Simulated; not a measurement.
# Band gap of In2S3 (alpha (ferroelectric) quintuple layer) from density functionals to GW, part 2 of 2

Which level of theory is worth its cost for the gap of In2S3 (alpha (ferroelectric) quintuple layer)?

Density functionals, hybrids and G0W0, plane waves, PAW. Known limits of the many-body steps: not at the basis limit; coarse mesh for a sheet; no spin-orbit coupling.

So far. Step 4 (HSE06 on the 3×3×1 mesh): The gap stands +0.86 eV against PBE. Step 5 (PBE0 on the 3×3×1 mesh): The gap stands +1.55 eV against PBE.

In doubt: masses and optical values from hybrid runs of this build are listed as unsure (step 7), which bears on the screening that GW takes from such a start.

### Step 6. G0W0@PBE, 6×6×1 mesh, 572 empty bands, screening to 65 eV

Now the one-shot GW correction: screening in the RPA, then the self-energy of the levels asked for.

This step: G0W0 on PBE, plane waves, PAW.

Input file input.yaml:

```yaml
crystal:
  lattice:
    - [3.9280832381, 0.0, 0.0]
    - [-1.9640416191, 3.4018198724, 0.0]
    - [0.0, 0.0, 36.0]
  atoms:
    - { symbol: S, position: [0.0, 0.0, 0.5887208904] }
    - { symbol: In, position: [0.3333333333, 0.6666666667, 0.5569093653] }
    - { symbol: S, position: [0.3333333333, 0.6666666667, 0.489955579] }
    - { symbol: In, position: [0.6666666667, 0.3333333333, 0.4447571059] }
    - { symbol: S, position: [0.0, 0.0, 0.4112791096] }
  periodic: [true, true, false]
kpoints:
  mp_grid: { grid: [6, 6, 1] }
hamiltonian:
  xc: pbe
scf:
  occupations: { method: fixed }
  convergence: { dr2_threshold: 1.0e-10 }
gw:
  n_empty_bands: 572
  ecut_chi: 65.0
  qp_bands: [v2, c2]
  qp_kpoints: band_edges
  screening: { model: contour_deformation }
```

Command:

```console
$ dft run input.yaml --threads 8 --pin off --max-ram 17510MiB --backend cpu --events-out ev --progress --plain --runs-dir out
```

Numbers of over 12 decimals in the logs are rounded to 6 here.

The program printed:

```text
[...]
Crystal: 5 atoms, lattice volume = 481.055 Å³
Basis set: ecut = 420 eV, 9529 PW (Γ)
Bands: 27, of which v1, the nominal top of the filled ones, is band 22 counted from 1 (21 counted from 0)
Symmetry: 6 space group operations
[...]
k-points: 7 of 36 (time reversal used)
[...]
1    24     -3.0722   -10.4096    -3.4991   -14.6863  0.7585    -2.2752    -2.2945  root
[...]
6    21     -7.6718   -17.7181     2.2577   -14.8820  0.7162    -8.2670    -8.2501  root
     6    22     -6.4845   -17.7127     2.4178   -14.7092  0.7120    -7.0838    -7.0702  root
     6    23     -3.4069    -8.8273    -3.3706   -12.8606  0.7679    -2.7324    -2.7443  root
     6    24     -3.2731   -10.5175    -3.6821   -15.1146  0.7536    -2.3284    -2.3581  root
[key lines of the parts left out:]
SCF converged after 11 iterations
Free energy (F): -13904.574140 eV
Fermi energy:    -6.335287 eV
```

The job ended after 2.8 min (8 threads of Intel Xeon 6975P-C (Granite Rapids), shared host; peak memory 13 GiB; 19 min of CPU time).

Numbers from this step:

| Item | Value |
| --- | --- |
| bands summed | 594 |
| plane waves in the screening matrix | 605 |
| G0W0 gap on the mesh | 2.320 eV |
| k of the valence top | 0, 0.1667, 0 |
| k of the conduction bottom | 0, 0, 0 |
| starting gap on the mesh | 1.163 eV |
| least direct G0W0 gap on the computed points | 2.390 eV |

The gap on the mesh goes from 1.16 eV to 2.32 eV, a correction of +1.16 eV. Between the two edge states, bare exchange in place of the xc potential would open the gap by 6.11 eV, and correlation takes back 4.95 eV.

### Step 7. G0W0@HSE06, 6×6×1 mesh, 266 empty bands, screening to 39 eV

The same correction from a different start measures what one shot leaves open. Bands and cutoff are not those of the step before, so part of the change comes from them.

This step: G0W0 on HSE06, plane waves, PAW.

input.yaml, as its differences from that of step 6:

```diff
@@ -15,9 +15,8 @@
 hamiltonian:
-  xc: pbe
+  xc: hse06
 scf:
   occupations: { method: fixed }
-  convergence: { dr2_threshold: 1.0e-10 }
 gw:
-  n_empty_bands: 572
-  ecut_chi: 65.0
+  n_empty_bands: 266
+  ecut_chi: 39.0
   qp_bands: [v2, c2]
```

The program printed:

```text
[...]
Crystal: 5 atoms, lattice volume = 481.055 Å³
Basis set: ecut = 420 eV, 9529 PW (Γ)
Bands: 27, of which v1, the nominal top of the filled ones, is band 22 counted from 1 (21 counted from 0)
Symmetry: 6 space group operations
[...]
k-points: 7 of 36 (time reversal used)
[...]
SCF iter   1: F=—  HF=-13904.567995 eV  |F-HF|=—  |Δ(HF+E_count)|=         —  Δρ=8.67e-4  dr2=8.86e-3  ethr=1.77e-3  ⟨swp⟩=10.7  Hψ=996  notcnv=0
[...]
1    23     -4.1042   -10.0210    -2.8276   -13.7521  0.8061    -3.1889    -3.2008  root
     1    24     -2.6802    -9.8202    -3.0759   -13.8141  0.8034    -1.7479    -1.7623  root
[...]
6    21     -8.3613   -17.7458     2.1848   -15.5066  0.7662    -8.4158    -8.4157  root
     6    22     -7.1614   -17.7555     2.3452   -15.3685  0.7636    -7.2032    -7.2032  root
     6    23     -3.1544    -8.1194    -2.9865   -11.8821  0.8101    -2.3692    -2.3782  root
     6    24     -2.9032   -10.0831    -3.1692   -14.3001  0.7987    -1.8353    -1.8555  root
[key lines of the parts left out:]
Free energy (F): -13914.220342 eV
Fermi energy:    -6.965904 eV
```

It took 4.8 min on 8 threads; peak memory 7.6 GiB.

Numbers from this step:

```
bands summed                                 : 288
plane waves in the screening matrix          : 217
G0W0 gap on the mesh                         : 2.734 eV
k of the valence top                         : 0, 0.1667, 0
k of the conduction bottom                   : 0, 0, 0
starting gap on the mesh                     : 1.970 eV
least direct G0W0 gap on the computed points : 2.779 eV
```

Against the run with 6×6×1 mesh, 572 empty bands, screening to 65 eV on PBE, the gap moves by +0.41 eV, while the start moved by +0.81 eV.

### Step 8. All levels together

Times are wall times on 8 threads of Intel Xeon 6975P-C (Granite Rapids), shared host, good to a factor of about two. G0W0 rows are gaps on the mesh, lowered by the amount that the mesh misses the start's edges, a rough step that assumes the same correction there, and left as they are where G0W0 moved an edge. Each GW time includes its own self-consistent start, and the row with a band path holds that path's cost.

```csv
level,mesh,"empty bands, cutoff",gap (eV),least direct gap (eV),time
PBE,6×6×1,-,1.16,1.24,2.8 s
PBE+SOC,6×6×1,-,1.16,1.21,22 s
HSE06,3×3×1,-,2.02,2.08,31 s
PBE0,3×3×1,-,2.71,2.78,42 s
G0W0@PBE,6×6×1,"572, 65 eV",2.32,-,2.8 min
G0W0@HSE06,6×6×1,"266, 39 eV",2.73,-,4.8 min
```

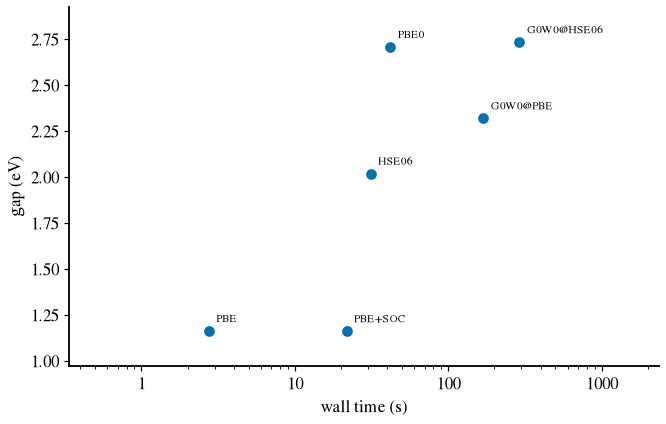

Gap against wall time for each level.

### Step 9. Summary of results

```yaml
pbe: 1.16 eV
pbe_soc: 1.16 eV
hse06: 2.02 eV
pbe0: 2.71 eV
g0w0_pbe: 2.32 eV (594 bands)
g0w0_hse06: 2.73 eV (288 bands)
how_g0w0_is_read: gap on the mesh, lowered by the amount that the mesh misses the start's edges, a rough step that assumes the same correction there
known_limits: not at the basis limit; coarse mesh for a sheet; no spin-orbit coupling
```

**Reading.** No functional comes within 0.25 eV of G0W0@PBE. Of the functionals, HSE06 lies nearest G0W0@PBE (−0.30 eV), at 0.19 times its time. The G0W0 values span 0.41 eV over their starting points, which themselves span 0.81 eV; the highest and lowest are at different counts of bands, so the spread is not like for like. PBE0 lies 0.69 eV above HSE06, from the long-range exchange that HSE06 screens away. Spin-orbit coupling changes the PBE gap by −0.001 eV; only rows marked SOC hold it. The G0W0 rows differ in bands and cutoff, so their differences hold a basis part of either sign. Bands and cutoff are finite, so the gap is not at the basis limit. The miss can reach some tenths of an eV and take either sign; the mesh is an error of its own. Mesh or cutoff lie under what a gap needs, so these runs test behaviour and cost; their gaps are not to be quoted. The mesh in the plane is coarse for a sheet; gap and any exciton binding can still move on denser ones.

[Paths, hosts, dates, memory and timing lines, banners, echoed tables and standing remarks are left out of the program output.]

[Logs are printed without paths, hosts, clocks, repeated set-up lines and the standing remarks that a program may print on its own settings, such as how far it seeks lower states.]

[Runs of the session that timed out or met a known fault of the program may be left out.]

[Cells called generated may have been cut or substituted from an entry of the Crystallography Open Database or the Materials Project.]

[Hosts, paths, dates, database ids (printed as entryN), source tags and the programs' standing remarks are cut or masked in the printed files.]
